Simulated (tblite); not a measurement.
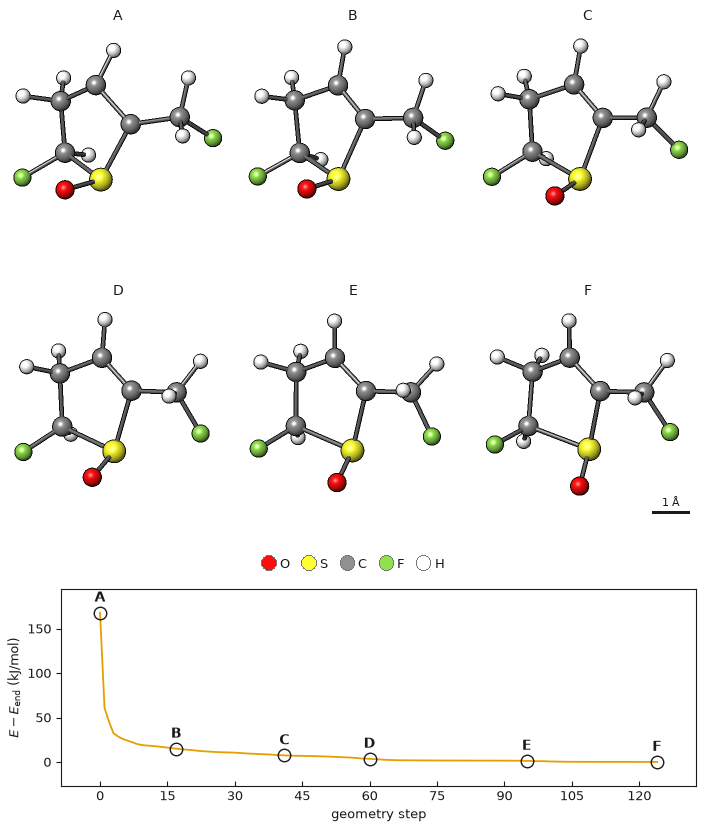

Frames of a relaxation of C$_{5}$H$_{6}$F$_{2}$OS (charge +1, multiplicity 2), marked on the history of the run. Style: ball-and-stick. Shown at a tilt.

Computed with GFN2-xTB geometry optimisation, gas phase in tblite 0.8.0. 

What happens along the run?

Answer. The largest move after the best rigid fit is that of the O atom, 1.53 Å. Largest moves by element: O 1.53 Å, F 1.08 Å, H 1.01 Å, S 0.73 Å, C 0.26 Å. Near-neighbour distances that change, for instance: C–C 1.494 → 1.323 Å, C–S 1.799 → 1.948 Å, O–S 1.545 → 1.424 Å, C–C 1.457 → 1.504 Å. Bond angles that change, for instance: S–C–C 128.6° → 111.8°, C–C–H 112.9° → 123.9°, C–C–C 126.1° → 136.4°. Among other motions, torsion angles change about C–C by about 35°. After 124 geometry steps the energy has fallen by 168.0 kJ/mol. From step 0 to 17: a C atom moves most (0.30 Å), energy −153.1 kJ/mol. From step 17 to 41: O and F atoms move most (0.44 Å), energy −7.49 kJ/mol. From step 41 to 60: an F atom moves most (0.37 Å), energy −3.86 kJ/mol. From step 60 to 95: the O atom moves most (0.36 Å), energy −2.31 kJ/mol. From step 95 to 124: an F atom moves most (0.33 Å), energy −1.23 kJ/mol.

```
step  E − E(0), kJ/mol
   0              0.00
   1           -107.36
   2           -122.76
   3           -135.75
   4           -139.36
   5           -142.02
   6           -143.85
   7           -145.49
   8           -147.47
   9           -148.72
  10           -149.35
  16           -152.47
  22           -155.55
  28           -157.24
  34           -158.81
  40           -160.36
  46           -161.27
  52           -162.23
  58           -164.05
  64           -165.74
  70           -166.22
  76           -166.39
  82           -166.47
  88           -166.53
  94           -166.70
 100           -167.49
 106           -167.86
 112           -167.96
 118           -168.00
 124           -168.02
```

The GFN2-xTB geometry optimisation behind this (15 atoms in its input) needed 1.4 s of wall time on one thread of Arm Neoverse N1, with a peak memory of 0.18 GiB. The host was shared, so the time is rough.
